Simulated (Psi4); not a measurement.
**Run report: PH2, single-point calculation**

- system: PH2, multiplicity 2
- method: MP2/def2-TZVP, UHF (Psi4 1.11)

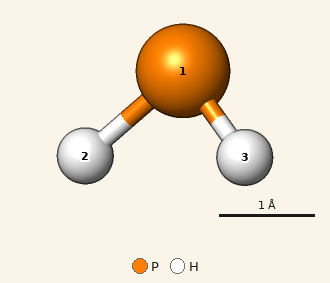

The structure (ball-and-stick view, seen at an oblique angle; atoms are numbered from 1 in the order of the input).

Key numbers:

- outcome: converged
- total energy: −341.987274 hartree
- SCF energy: −341.858844 hartree
- MP2 energy: −341.987274 hartree
- correlation energy: −0.128430 hartree
- basis functions: 49
- ⟨S²⟩: 0.769
- hardware: 1 thread of Intel Xeon (Sapphire Rapids), 32 GiB of memory available, shared host
- wall time: 2.8 s
- peak memory: 0.2 GiB

The input (job.dat):
```
memory 1.6 GB

molecule m {
  0 2
  P      0.350786    -0.374293     0.154216
  H     -0.060304     0.986567     0.072756
  H     -0.640370    -0.742120    -0.434970
  symmetry c1
}

set {
  reference       uhf
  num_frozen_docc 5
}

set reference uhf
set stability_analysis follow
set max_attempts 5
energy('scf/def2-TZVP')
set stability_analysis none
set guess read
set guess_mix false

energy_value, wavefunction = energy('mp2/def2-TZVP', return_wfn=True)
```

Command:
```bash
psi4 job.dat job.out -n 1
```

What the program printed:
```
Psi4 1.11 release

   => Loading Basis Set <=

    Name: DEF2-TZVP
    Role: ORBITAL
    Keyword: BASIS

         ---------------------------------------------------------
                                   SCF
                              UHF Reference
                        1 Threads,   1525 MiB Core
         ---------------------------------------------------------

  ==> Geometry <==

    Molecular point group: c1
    Full point group: Cs

    Geometry (in Angstrom), charge = 0, multiplicity = 2:

       Center              X                  Y                   Z               Mass
    ------------   -----------------  -----------------  -----------------  -----------------
         P            0.047399912451    -0.030471244138     0.000000000000    30.973761998420
         H           -0.351621799737     1.336405609313    -0.000000000000     1.007825032230
         H           -1.105132656697    -0.399924540124    -0.000000000000     1.007825032230

  Running in c1 symmetry.

  Rotational constants: A =     11.90666  B =      8.43235  C =      4.93638 [cm^-1]
  Rotational constants: A = 356952.71808  B = 252795.51716  C = 147989.02523 [MHz]
  Nuclear repulsion =   12.412476760893593

  Charge       = 0
  Multiplicity = 2
  Electrons    = 17
  Nalpha       = 9
  Nbeta        = 8

  ==> Algorithm <==

  SCF Algorithm Type is DF.
  DIIS enabled.
  MOM disabled.
  Fractional occupation disabled.
  Guess Type is SAD.
  Energy threshold   = 1.00e-06
  Density threshold  = 1.00e-06
  Integral threshold = 1.00e-12

  ==> Primary Basis <==

  Basis Set: DEF2-TZVP
    Blend: DEF2-TZVP
    Number of shells: 21
    Number of basis functions: 49
    Number of Cartesian functions: 54
    Spherical Harmonics?: true
    Max angular momentum: 3

   => Loading Basis Set <=

    Name: (DEF2-TZVP AUX)
    Role: JKFIT
    Keyword: DF_BASIS_SCF

  ==> Integral Setup <==

  DFHelper Memory: AOs need 0.004 GiB; user supplied 1.118 GiB.
  SCF_SUBTYPE=INCORE selected. In-core MEM_DF algorithm will be used.
  Using in-core AOs.

  ==> MemDFJK: Density-Fitted J/K Matrices <==

    J tasked:                   Yes
    K tasked:                   Yes
    wK tasked:                   No
    Memory [MiB]:              1144
    Algorithm:                 Core
    Schwarz Cutoff:           1E-12
    Mask sparsity (%):       0.0000
    Fitting Condition:        1E-10

   => Auxiliary Basis Set <=

  Basis Set: (DEF2-TZVP AUX)
    Blend: DEF2-UNIVERSAL-JKFIT
    Number of shells: 50
    Number of basis functions: 164
    Number of Cartesian functions: 195
    Spherical Harmonics?: true
    Max angular momentum: 4

  Minimum eigenvalue in the overlap matrix is 1.0235046522E-02.
  Reciprocal condition number of the overlap matrix is 2.2104117878E-03.
    Using symmetric orthogonalization.

  ==> Pre-Iterations <==

  SCF Guess: Superposition of Atomic Densities via on-the-fly atomic UHF (no occupation information).

   -------------------------
    Irrep   Nso     Nmo
   -------------------------
     A         49      49
   -------------------------
    Total      49      49
   -------------------------

  ==> Iterations <==

                           Total Energy        Delta E     RMS |[F,P]|

   @DF-UHF iter SAD:  -341.46995341035893   -3.41470e+02   0.00000e+00
   @DF-UHF iter   1:  -341.83356484984216   -3.63611e-01   4.31415e-03 DIIS/ADIIS
   @DF-UHF iter   2:  -341.85518246244266   -2.16176e-02   1.32675e-03 DIIS/ADIIS
   @DF-UHF iter   3:  -341.85785247578406   -2.67001e-03   4.63442e-04 DIIS/ADIIS
   @DF-UHF iter   4:  -341.85876828536908   -9.15810e-04   1.17229e-04 DIIS/ADIIS
   @DF-UHF iter   5:  -341.85883631184885   -6.80265e-05   3.59318e-05 DIIS
   @DF-UHF iter   6:  -341.85884292592590   -6.61408e-06   1.30229e-05 DIIS
   @DF-UHF iter   7:  -341.85884385357554   -9.27650e-07   3.32002e-06 DIIS
   @DF-UHF iter   8:  -341.85884391125308   -5.76775e-08   1.18417e-06 DIIS
   @DF-UHF iter   9:  -341.85884392167139   -1.04183e-08   5.81250e-07 DIIS
  Energy and wave function converged.

    Wavefunction stable under totally symmetric rotations.
    Lowest totally symmetric eigenvalue: 0.095103
    Lowest UHF->UHF stability eigenvalues:
       A 0.095103

    Stability analysis over.

  ==> Post-Iterations <==

   @Spin Contamination Metric:   1.915506145E-02
   @S^2 Expected:                7.500000000E-01
   @S^2 Observed:                7.691550615E-01
   @S   Expected:                5.000000000E-01
   @S   Observed:                5.000000000E-01

    Orbital Energies [Eh]
    ---------------------

    Alpha Occupied:

       1A    -79.935617     2A     -7.486905     3A     -5.391290
       4A     -5.378513     5A     -5.376164     6A     -0.884997
       7A     -0.546001     8A     -0.431519     9A     -0.374436

    Alpha Virtual:

      10A      0.142821    11A      0.172216    12A      0.278836
      13A      0.299470    14A      0.342725    15A      0.390631
      16A      0.404990    17A      0.411531    18A      0.420966
      19A      0.497492    20A      0.673877    21A      0.718748
      22A      0.822893    23A      1.426324    24A      1.429537
      25A      1.452728    26A      1.458828    27A      1.480698
      28A      1.490972    29A      1.491245    30A      1.512940
      31A      1.538398    32A      1.573800    33A      1.685738
      34A      1.712058    35A      1.714778    36A      1.821293
      37A      1.906364    38A      2.148748    39A      2.257439
      40A      2.437596    41A      2.498721    42A      2.798282
      43A      2.984396    44A      3.017747    45A      3.326995
      46A      7.834714    47A      7.926084    48A      8.041350
      49A     14.732529

    Beta Occupied:

       1A    -79.927829     2A     -7.478574     3A     -5.374209
       4A     -5.371973     5A     -5.357566     6A     -0.821380
       7A     -0.538259     8A     -0.406780

    Beta Virtual:

       9A      0.039385    10A      0.150891    11A      0.179488
      12A      0.288015    13A      0.326068    14A      0.414277
      15A      0.419287    16A      0.442805    17A      0.473324
      18A      0.477280    19A      0.501887    20A      0.696864
      21A      0.738484    22A      0.833899    23A      1.432543
      24A      1.449863    25A      1.469792    26A      1.494587
      27A      1.496443    28A      1.514465    29A      1.520847
      30A      1.549126    31A      1.559087    32A      1.602059
      33A      1.701520    34A      1.724477    35A      1.772485
      36A      1.829396    37A      1.916083    38A      2.148059
      39A      2.268334    40A      2.448840    41A      2.499122
      42A      2.798512    43A      2.984223    44A      3.019684
      45A      3.327726    46A      7.865423    47A      7.930080
      48A      8.045045    49A     14.744263

    Final Occupation by Irrep:
              A
    DOCC [     8 ]
    SOCC [     1 ]
    NA   [     9 ]
    NB   [     8 ]

  @DF-UHF Final Energy:  -341.85884392167139

   => Energetics <=

    Nuclear Repulsion Energy =             12.4124767608935933
    One-Electron Energy =                -497.4606278955492371
    Two-Electron Energy =                 143.1893072129842608
    Total Energy =                       -341.8588439216713937

  UHF NO Occupations:
  HONO-2 :    7  A 1.9994406
  HONO-1 :    8  A 1.9912016
  HONO-0 :    9  A 1.0000000
  LUNO+0 :   10  A 0.0087984
  LUNO+1 :   11  A 0.0005594
  LUNO+2 :   12  A 0.0002538
  LUNO+3 :   13  A 0.0000044

Computation Completed

Properties will be evaluated at   0.000000,   0.000000,   0.000000 [a0]

Properties computed using the SCF density matrix

 Multipole Moments:

 ------------------------------------------------------------------------------------
     Multipole            Electronic (a.u.)      Nuclear  (a.u.)        Total (a.u.)
 ------------------------------------------------------------------------------------

 L = 1.  Multiply by 2.5417464519 to convert [e a0] to [Debye]
 Dipole X            :          1.0945392           -1.4092742           -0.3147350
 Dipole Y            :         -0.8317988            0.9059582            0.0741593
 Dipole Z            :         -0.0000000           -0.0000000           -0.0000000
 Magnitude           :                                                    0.3233539

 ------------------------------------------------------------------------------------

	total time  =          1 seconds =       0.02 minutes

    SCF Algorithm Type (re)set to DF.

   => Loading Basis Set <=

    Name: DEF2-TZVP
    Role: ORBITAL
    Keyword: BASIS

         ---------------------------------------------------------
                                   SCF
                              UHF Reference
                        1 Threads,   1525 MiB Core
         ---------------------------------------------------------

  ==> Geometry <==

    Molecular point group: c1
    Full point group: Cs

    Geometry (in Angstrom), charge = 0, multiplicity = 2:

       Center              X                  Y                   Z               Mass
    ------------   -----------------  -----------------  -----------------  -----------------
         P            0.047399912451    -0.030471244138     0.000000000000    30.973761998420
         H           -0.351621799737     1.336405609313    -0.000000000000     1.007825032230
         H           -1.105132656697    -0.399924540124    -0.000000000000     1.007825032230

  Running in c1 symmetry.

  Rotational constants: A =     11.90666  B =      8.43235  C =      4.93638 [cm^-1]
  Rotational constants: A = 356952.71808  B = 252795.51716  C = 147989.02523 [MHz]
  Nuclear repulsion =   12.412476760893593

  Charge       = 0
  Multiplicity = 2
  Electrons    = 17
  Nalpha       = 9
  Nbeta        = 8

  ==> Algorithm <==

  SCF Algorithm Type is DF.
  DIIS enabled.
  MOM disabled.
  Fractional occupation disabled.
  Guess Type is READ.
  Energy threshold   = 1.00e-08
  Density threshold  = 1.00e-08
  Integral threshold = 1.00e-12

  ==> Primary Basis <==

  Basis Set: DEF2-TZVP
    Blend: DEF2-TZVP
    Number of shells: 21
    Number of basis functions: 49
    Number of Cartesian functions: 54
    Spherical Harmonics?: true
    Max angular momentum: 3

   => Loading Basis Set <=

    Name: (DEF2-TZVP AUX)
    Role: JKFIT
    Keyword: DF_BASIS_SCF

   => Loading Basis Set <=

    Name: DEF2-TZVP
    Role: ORBITAL
    Keyword: BASIS

  Reading orbitals from file scr/job.m.9578.180.npy, no projection.

  ==> Integral Setup <==

  DFHelper Memory: AOs need 0.004 GiB; user supplied 1.118 GiB.
  SCF_SUBTYPE=INCORE selected. In-core MEM_DF algorithm will be used.
  Using in-core AOs.

  ==> MemDFJK: Density-Fitted J/K Matrices <==

    J tasked:                   Yes
    K tasked:                   Yes
    wK tasked:                   No
    Memory [MiB]:              1144
    Algorithm:                 Core
    Schwarz Cutoff:           1E-12
    Mask sparsity (%):       0.0000
    Fitting Condition:        1E-10

   => Auxiliary Basis Set <=

  Basis Set: (DEF2-TZVP AUX)
    Blend: DEF2-UNIVERSAL-JKFIT
    Number of shells: 50
    Number of basis functions: 164
    Number of Cartesian functions: 195
    Spherical Harmonics?: true
    Max angular momentum: 4

  Minimum eigenvalue in the overlap matrix is 1.0235046522E-02.
  Reciprocal condition number of the overlap matrix is 2.2104117878E-03.
    Using symmetric orthogonalization.

  ==> Pre-Iterations <==

  SCF Guess: Orbitals guess was supplied from a previous computation.

   -------------------------------------------------------
    Irrep   Nso     Nmo     Nalpha   Nbeta   Ndocc  Nsocc
   -------------------------------------------------------
     A         49      49       9       8       8       1
   -------------------------------------------------------
    Total      49      49       9       8       8       1
   -------------------------------------------------------

  ==> Iterations <==

                           Total Energy        Delta E     RMS |[F,P]|

   @DF-UHF iter   0:  -341.85884392510451   -3.41859e+02   2.75692e-07
   @DF-UHF iter   1:  -341.85884392550668   -4.02167e-10   2.07658e-07 DIIS
   @DF-UHF iter   2:  -341.85884392574098   -2.34309e-10   1.59963e-07 DIIS
   @DF-UHF iter   3:  -341.85884392609023   -3.49246e-10   3.08108e-08 DIIS
   @DF-UHF iter   4:  -341.85884392609779   -7.56017e-12   1.06436e-08 DIIS
   @DF-UHF iter   5:  -341.85884392609859   -7.95808e-13   2.92600e-09 DIIS
  Energy and wave function converged.

  ==> Post-Iterations <==

   @Spin Contamination Metric:   1.915505601E-02
   @S^2 Expected:                7.500000000E-01
   @S^2 Observed:                7.691550560E-01
   @S   Expected:                5.000000000E-01
   @S   Observed:                5.000000000E-01

    Orbital Energies [Eh]
    ---------------------

    Alpha Occupied:

       1A    -79.935618     2A     -7.486906     3A     -5.391292
       4A     -5.378513     5A     -5.376166     6A     -0.884999
       7A     -0.545998     8A     -0.431521     9A     -0.374437

    Alpha Virtual:

      10A      0.142821    11A      0.172216    12A      0.278836
      13A      0.299470    14A      0.342724    15A      0.390630
      16A      0.404991    17A      0.411528    18A      0.420964
      19A      0.497493    20A      0.673877    21A      0.718749
      22A      0.822892    23A      1.426323    24A      1.429536
      25A      1.452727    26A      1.458828    27A      1.480697
      28A      1.490972    29A      1.491243    30A      1.512942
      31A      1.538397    32A      1.573799    33A      1.685739
      34A      1.712056    35A      1.714777    36A      1.821293
      37A      1.906364    38A      2.148749    39A      2.257439
      40A      2.437597    41A      2.498722    42A      2.798283
      43A      2.984398    44A      3.017747    45A      3.326995
      46A      7.834713    47A      7.926082    48A      8.041351
      49A     14.732528

    Beta Occupied:

       1A    -79.927830     2A     -7.478574     3A     -5.374210
       4A     -5.371972     5A     -5.357566     6A     -0.821378
       7A     -0.538263     8A     -0.406777

    Beta Virtual:

       9A      0.039385    10A      0.150890    11A      0.179488
      12A      0.288016    13A      0.326068    14A      0.414277
      15A      0.419288    16A      0.442806    17A      0.473322
      18A      0.477283    19A      0.501886    20A      0.696863
      21A      0.738483    22A      0.833901    23A      1.432543
      24A      1.449864    25A      1.469793    26A      1.494586
      27A      1.496443    28A      1.514465    29A      1.520848
      30A      1.549125    31A      1.559088    32A      1.602060
      33A      1.701519    34A      1.724480    35A      1.772486
      36A      1.829396    37A      1.916083    38A      2.148057
      39A      2.268331    40A      2.448842    41A      2.499122
      42A      2.798510    43A      2.984221    44A      3.019684
      45A      3.327728    46A      7.865423    47A      7.930081
      48A      8.045044    49A     14.744263

    Final Occupation by Irrep:
              A
    DOCC [     8 ]
    SOCC [     1 ]
    NA   [     9 ]
    NB   [     8 ]

  @DF-UHF Final Energy:  -341.85884392609859

   => Energetics <=

    Nuclear Repulsion Energy =             12.4124767608935933
    One-Electron Energy =                -497.4606216003377881
    Two-Electron Energy =                 143.1893009133456189
    Total Energy =                       -341.8588439260985865

  UHF NO Occupations:
  HONO-2 :    7  A 1.9994393
  HONO-1 :    8  A 1.9912028
  HONO-0 :    9  A 1.0000000
  LUNO+0 :   10  A 0.0087972
  LUNO+1 :   11  A 0.0005607
  LUNO+2 :   12  A 0.0002536
  LUNO+3 :   13  A 0.0000044

Computation Completed

Properties will be evaluated at   0.000000,   0.000000,   0.000000 [a0]

Properties computed using the SCF density matrix

 Multipole Moments:

 ------------------------------------------------------------------------------------
     Multipole            Electronic (a.u.)      Nuclear  (a.u.)        Total (a.u.)
 ------------------------------------------------------------------------------------

 L = 1.  Multiply by 2.5417464519 to convert [e a0] to [Debye]
 Dipole X            :          1.0945394           -1.4092742           -0.3147347
 Dipole Y            :         -0.8318023            0.9059582            0.0741558
 Dipole Z            :         -0.0000000           -0.0000000           -0.0000000
 Magnitude           :                                                    0.3233528

 ------------------------------------------------------------------------------------

	total time  =          0 seconds =       0.00 minutes

  //>>>>>>>>>>>>>>>>>>>>>>>>>>>>>>>>>>>//
  //               DFMP2               //
  //<<<<<<<<<<<<<<<<<<<<<<<<<<<<<<<<<<<//

   => Loading Basis Set <=

    Name: (DEF2-TZVP AUX)
    Role: RIFIT
    Keyword: DF_BASIS_MP2

	 --------------------------------------------------------
	                          DF-MP2
	      2nd-Order Density-Fitted Moller-Plesset Theory
	              UMP2 Wavefunction,   1 Threads

	 --------------------------------------------------------

	 --------------------------------------------------------
	                 NBF =    49, NAUX =   143
	 --------------------------------------------------------
	   CLASS    FOCC     OCC    AOCC    AVIR     VIR    FVIR
	   ALPHA       5       9       4      40      40       0
	    BETA       5       8       3      41      41       0
	 --------------------------------------------------------

	-----------------------------------------------------------
	 ==================> DF-MP2 Energies <====================
	-----------------------------------------------------------
	 Reference Energy          =    -341.8588439260985865 [Eh]
	 Singles Energy            =      -0.0000000000000000 [Eh]
	 Same-Spin Energy          =      -0.0231014514289530 [Eh]
	 Opposite-Spin Energy      =      -0.1053287678197083 [Eh]
	 Correlation Energy        =      -0.1284302192486613 [Eh]
	 Total Energy              =    -341.9872741453472713 [Eh]
	-----------------------------------------------------------
	 ================> DF-SCS-MP2 Energies <==================
	-----------------------------------------------------------
	 SCS Same-Spin Scale       =       0.3333333333333333 [-]
	 SCS Opposite-Spin Scale   =       1.2000000000000000 [-]
	 SCS Same-Spin Energy      =      -0.0077004838096510 [Eh]
	 SCS Opposite-Spin Energy  =      -0.1263945213836500 [Eh]
	 SCS Correlation Energy    =      -0.1340950051933010 [Eh]
	 SCS Total Energy          =    -341.9929389312918602 [Eh]
	-----------------------------------------------------------

	total time  =          0 seconds =       0.00 minutes

    Psi4 run time: 0:00:01.55
```
